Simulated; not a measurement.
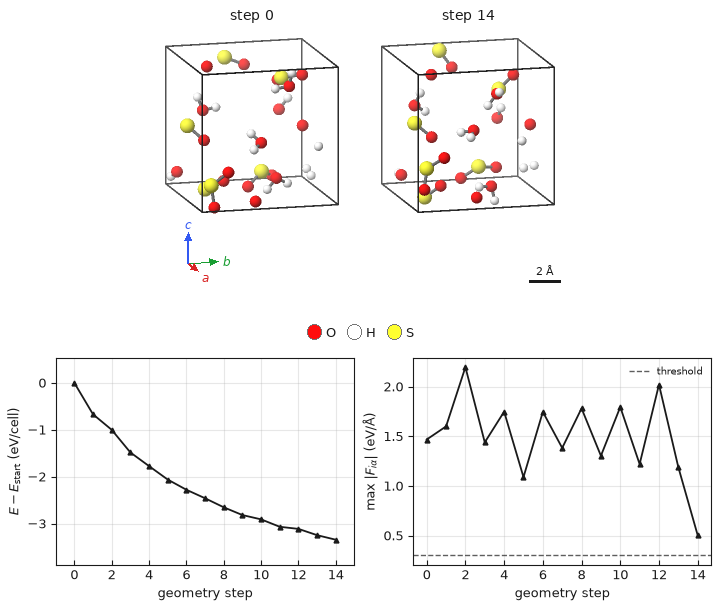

First and last geometry of a relaxation of an amorphous cell of composition H₂SO₃, with the history of the run. Style: ball-and-stick. Shown: the cell of the calculation, slightly off an axis.

The cell holds 6 H2O + 6 SO2. The run prepares the start of a later molecular dynamics calculation, from a guessed geometry.

These are results of DFT PBE, scalar-relativistic, plane waves, PAW, not measurements. Set-up: plane-wave cutoff 420 eV; k-point mesh 1 × 1 × 1; occupations fermi dirac; smearing width 0.02 eV; no spin polarisation; atoms relaxed in a fixed cell; force threshold 0.3 eV/Å; at most 15 steps.

Question: What do the curves and the structures tell?

Answer: The relaxation stopped without meeting its thresholds, so the last structure isn't shown to be converged. It used up its limit of 15 steps. Over 14 geometry steps the energy falls by 3.344 eV per cell of the calculation. The largest force component goes from 1.5 to 0.5 eV/Å. The atom that moves furthest is an H atom (1.47 Å along [1 −1 −2]). By element the largest moves are H 1.47 Å, O 1.42 Å, S 1.15 Å. The lattice vectors keep their values. Some distances before and after: H–O 0.969 → 0.994 Å, O–S 1.477 → 1.455 Å. Bond angles that change, for instance: O–S–O 119.8° → 115.4°, O–S–O 119.8° → 115.8°, O–S–O 119.8° → 116.8°. Cost: 49 s on 1 thread of Intel(R) Xeon(R) 6975P-C (Granite Rapids), on a shared host, peak memory 0.7 GiB.

Limits of the set-up: the program's low-accuracy preset was used.
